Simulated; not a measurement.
# Run report: N2 (charge +1), geometry relaxation

System: N2, charge +1, multiplicity 2.
Method: PBE0/def2-SVP, UKS.

The geometry comes from this level: PBE0-D4/def2-TZVP. Figures and captions count atoms from 1; the log counts them from 0 in places.

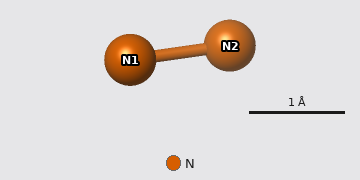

Fig. 1: The structure as given in the input (ball-and-stick view, seen at a tilt; atoms are numbered from 1 in the order of the input). Bond lengths as drawn: N–N 1.09 Å.

## Input
```yaml
crystal:
  periodic: [false, false, false]
  atoms:
    - {symbol: N, position_ang: [0.465500, -0.150300, 0.239800]}
    - {symbol: "N", position_ang: [-0.465500, 0.150300, -0.239800]}
basis:
  gaussian:
    orbitals: def2-SVP
total_charge: 1
magnetization:
  spin_polarized: true
  initial_magnetization: 1
hamiltonian:
  xc: {name: PBE0}
relax: {}
```

Run on 1 thread of AMD EPYC (Zen 4), 24 GiB of memory available, shared host.

Command:
```bash
dft run input.yaml --threads 1 --pin off --max-ram 3480MiB --events-out events.jsonl --progress --plain --runs-dir runs
```

## Log
```
The last accepted step is kept in runs//last_step.txt (removed where the run ends without a failure and the disk answers)
Functional definition: PBE0
  name "PBE0"
  parameter a = 0.25
  parameter kappa = 0.804
  parameter beta = 0.06672455060314922
  exchange = (1 - a)*pbe_x(kappa = kappa, mu = beta*pi^2/3) + a*exact_x
  correlation = pbe_c(beta = beta)
317 factors; integrals over basis functions are off by at most 8.6e-5 eV
mean field evaluation 1: about -2957.3767 eV, gradient 1.8e1 eV
mean field evaluation 2: about -2958.4872 eV, gradient 8.8e0 eV
mean field evaluation 4: about -2958.8210 eV, gradient 1.7e-2 eV
mean field evaluation 8: about -2958.8199 eV, gradient 6.5e-5 eV
mean field evaluation 16: about -2958.8085 eV, gradient 9.6e-1 eV
mean field -2958.81987416 eV, -108.7346248154 hartree, gradient 8.3e-6 eV, S^2 0.754101; 1 other end points of the search recorded, 0 dependent functions left out
the calculation of the forces begins
reference -2958.81987966 eV, -108.7346250172 hartree; 7, 6 occupied and 21, 22 virtual orbitals, 317 factors
relax step   1: F+E_penalty+E_count = -2958.81987416 eV  Δ(F+E_penalty+E_count) = +0.000e0 eV  max|allowed force component| = 2.769e0 eV/Å  Δτ_max = 0.0000 Å  (39 SCF iters, accepted)
these checks for a lower state are left out or cut short: starts, cluster_reference, orbital_swaps, neighbouring_geometries, increment
317 factors; integrals over basis functions are off by at most 8.6e-5 eV
mean field -2958.85025575 eV, -108.7357413182 hartree, gradient 1.7e-5 eV, S^2 0.754429; 0 other end points of the search recorded, 0 dependent functions left out
the calculation of the forces begins
reference -2958.85026127 eV, -108.7357415209 hartree; 7, 6 occupied and 21, 22 virtual orbitals, 317 factors
relax step   2: F+E_penalty+E_count = -2958.85025575 eV  Δ(F+E_penalty+E_count) = -3.038e-2 eV  max|allowed force component| = 5.269e-1 eV/Å  Δτ_max = 0.0121 Å  (25 SCF iters, accepted)
these checks for a lower state are left out or cut short: starts, cluster_reference, orbital_swaps, neighbouring_geometries, increment
317 factors; integrals over basis functions are off by at most 8.5e-5 eV
mean field -2958.85154196 eV, -108.7357885853 hartree, gradient 2.1e-5 eV, S^2 0.754373; 0 other end points of the search recorded, 0 dependent functions left out
the calculation of the forces begins
reference -2958.85154747 eV, -108.7357887877 hartree; 7, 6 occupied and 21, 22 virtual orbitals, 317 factors
relax step   3: F+E_penalty+E_count = -2958.85154196 eV  Δ(F+E_penalty+E_count) = -1.286e-3 eV  max|allowed force component| = 2.418e-2 eV/Å  Δτ_max = 0.0020 Å  (26 SCF iters, accepted)
these checks for a lower state are left out or cut short: starts, cluster_reference, orbital_swaps, neighbouring_geometries, increment
317 factors; integrals over basis functions are off by at most 8.5e-5 eV
mean field evaluation 32: about -2958.8515 eV, gradient 1.3e-2 eV
mean field -2958.85154462 eV, -108.7357886831 hartree, gradient 1.1e-5 eV, S^2 0.754370; 0 other end points of the search recorded, 0 dependent functions left out
the calculation of the forces begins
reference -2958.85155013 eV, -108.7357888856 hartree; 7, 6 occupied and 21, 22 virtual orbitals, 317 factors
relax step   4: F+E_penalty+E_count = -2958.85154462 eV  Δ(F+E_penalty+E_count) = -2.663e-6 eV  max|allowed force component| = 2.505e-4 eV/Å  Δτ_max = 0.0001 Å  (21 SCF iters, accepted)
```

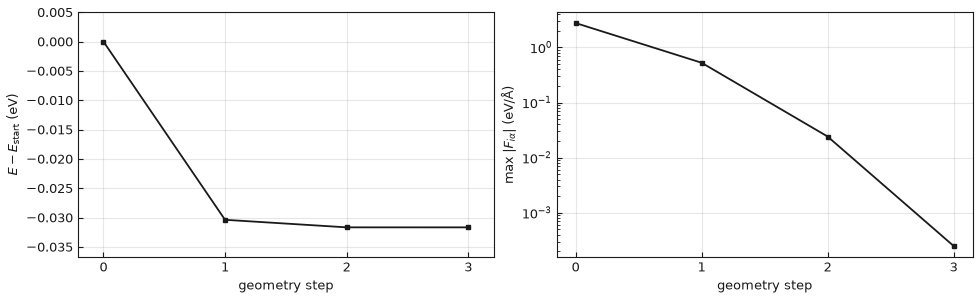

Fig. 2: Progress of the relaxation, step by step (the first geometry is step 0 here and step 1 in the log). The largest moves after the best rigid fit, 0.010 Å, are those of N1 and N2. Among the contacts that change: N1–N2 1.090 → 1.110 Å. After 3 geometry steps the energy has fallen by 0.032 eV. Largest force component: 2.8 eV/Å at the start, 0.00025 eV/Å at the end. (Atoms are counted from 1 in the order of the input.)

```
317 factors; integrals over basis functions are off by at most 8.5e-5 eV
mean field -2958.85154462 eV, -108.7357886831 hartree, gradient 1.1e-5 eV, S^2 0.754370; 2 other end points of the search recorded, 0 dependent functions left out
the calculation of the forces begins
reference -2958.85155013 eV, -108.7357888856 hartree; 7, 6 occupied and 21, 22 virtual orbitals, 317 factors
Total energy: -2958.85155013 eV, -108.7357888856 hartree
Atom 0 at     0.474055    -0.153062     0.244207 Å, force     0.000250    -0.000081     0.000129 eV/Å
Atom 1 at    -0.474055     0.153062    -0.244207 Å, force    -0.000250     0.000081    -0.000129 eV/Å
Dipole moment:     0.000000    -0.000000     0.000000 e Å
```

## Trajectory as extended XYZ (Å, eV, eV/Å), 4 frames, from step=1 to step=4
```
2
Properties=species:S:1:pos:R:3:forces:R:3 step=1 energy=-2958.81987
N     0.4655   -0.1503    0.2398    2.7686  -0.8939   1.4262
N    -0.4655    0.1503   -0.2398   -2.7686   0.8939  -1.4262
2
Properties=species:S:1:pos:R:3:forces:R:3 step=2 energy=-2958.85026
N     0.4758   -0.1536    0.2451   -0.5269   0.1701  -0.2714
N    -0.4758    0.1536   -0.2451    0.5269  -0.1701   0.2714
2
Properties=species:S:1:pos:R:3:forces:R:3 step=3 energy=-2958.85154
N     0.4741   -0.1531    0.2442   -0.0242   0.0078  -0.0125
N    -0.4741    0.1531   -0.2442    0.0242  -0.0078   0.0125
2
Properties=species:S:1:pos:R:3:forces:R:3 step=4 energy=-2958.85154
N     0.4741   -0.1531    0.2442    0.0003  -0.0001   0.0001
N    -0.4741    0.1531   -0.2442   -0.0003   0.0001  -0.0001
```

## Summary

```tsv
quantity	value
outcome	converged
total energy	−108.735789 hartree
basis functions	28
largest force	0.000 eV/Å
⟨S²⟩	0.754
SCF solution under orbital rotations	stable
wall time	1.3 s
peak memory	0.1 GiB
```
